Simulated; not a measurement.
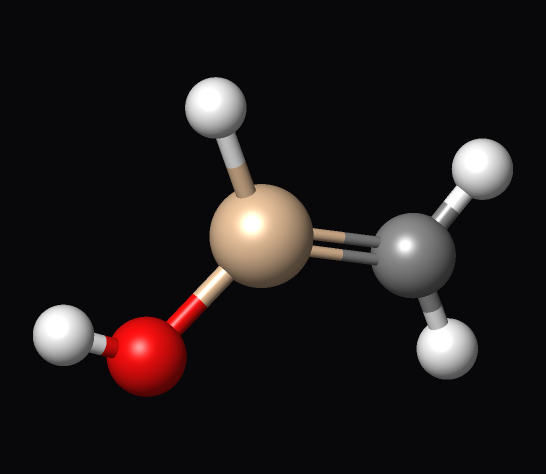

Ball-and-stick drawing of a structure. Colours: carbon grey, silicon light orange, oxygen red, hydrogen white.

> What is the molecular formula?

CH₄OSi, 7 atoms: 1 carbon, 4 hydrogen, 1 oxygen and 1 silicon.

> Which point group does it belong to?

Cs.

> How many bonds of each kind are drawn?

2 C–H, 1 C–Si, 1 O–Si, 1 Si–H, 1 O–H.

> Give a SMILES string for it.

C=[SiH]O

> Name functional groups in it.

Among them: Si–H bond, Si–O bond.

More results for the same structure follow; atom numbers are the same in all pictures, views and colours differ. The geometry was computed by an optimisation with PBE0-D4/def2-TZVP. No frequency run is at hand to confirm it as a minimum.

### Shape

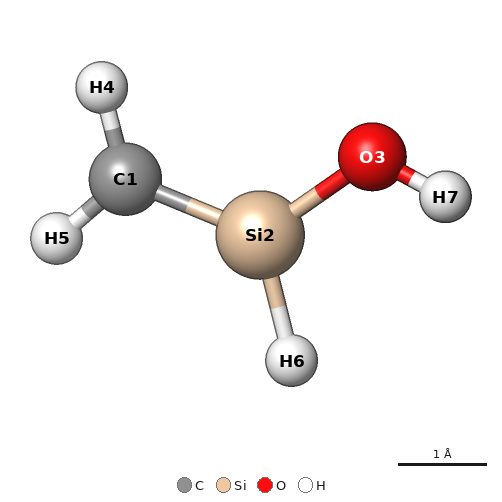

No frequency run is at hand to confirm it as a minimum.

Which atoms are bonded, and how long are the bonds?

```json
{"bond": "C1–Si2", "length (Å)": "1.686", "order": "double"}
{"bond": "C1–H4", "length (Å)": "1.082", "order": "single"}
{"bond": "C1–H5", "length (Å)": "1.084", "order": "single"}
{"bond": "Si2–O3", "length (Å)": "1.633", "order": "single"}
{"bond": "Si2–H6", "length (Å)": "1.478", "order": "single"}
{"bond": "O3–H7", "length (Å)": "0.958", "order": "single"}
```

### Dipole moment

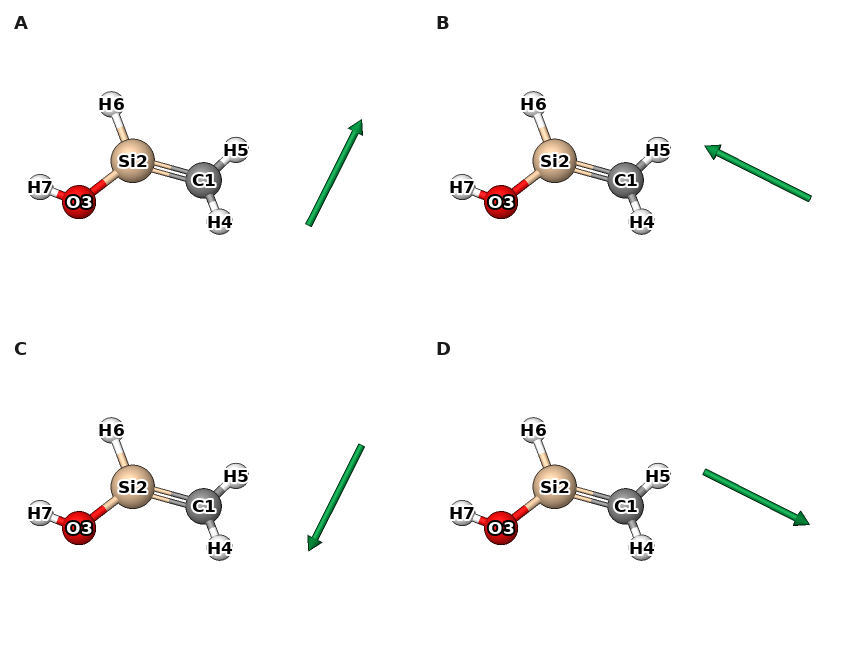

The same molecule four times, each with an arrow. No frequency run is at hand to confirm it as a minimum. Properties computed with RKS PBE0-D4/def2-TZVP.

> Which arrow points along the dipole moment, from the negative to the positive end?

B. The dipole moment is 2.59 D; it points from the side of H4 to the side of H7 (the outermost atoms at the two ends).

### Electronic properties

No frequency run is at hand to confirm it as a minimum. Properties computed with RKS PBE0-D4/def2-TZVPP.

Predict the main results.

- HOMO energy (Kohn–Sham orbital): −6.14 eV
- LUMO energy (Kohn–Sham orbital): −0.35 eV
- HOMO–LUMO gap: 5.79 eV
- dispersion correction: −8.8 kJ/mol

### Charges

The questions are on Mulliken charges. No frequency run is at hand to confirm it as a minimum. Properties computed with RKS PBE0-D4/def2-TZVP.

List the Mulliken charges.

```tsv
atom	value (e)
C1	−0.53
Si2	0.42
O3	−0.50
H4	0.15
H5	0.15
H6	−0.01
H7	0.33
```

Mulliken values depend strongly on the basis set and can even reverse the polarity of a bond.

Wall-clock times with 7 atoms in the input: PBE0-D4/def2-TZVPP, 1.6 s; PBE0-D4/def2-TZVP relaxation, 15 s. They ran on 2 threads of Arm Neoverse V2. Launch command: `dft run in.yaml --threads 2 --pin off --events-out ev --progress --plain --max-ram 4352MiB`. The times give a sense of scale, and aren't a controlled comparison. The hosts were shared with other jobs. The program was a development build.
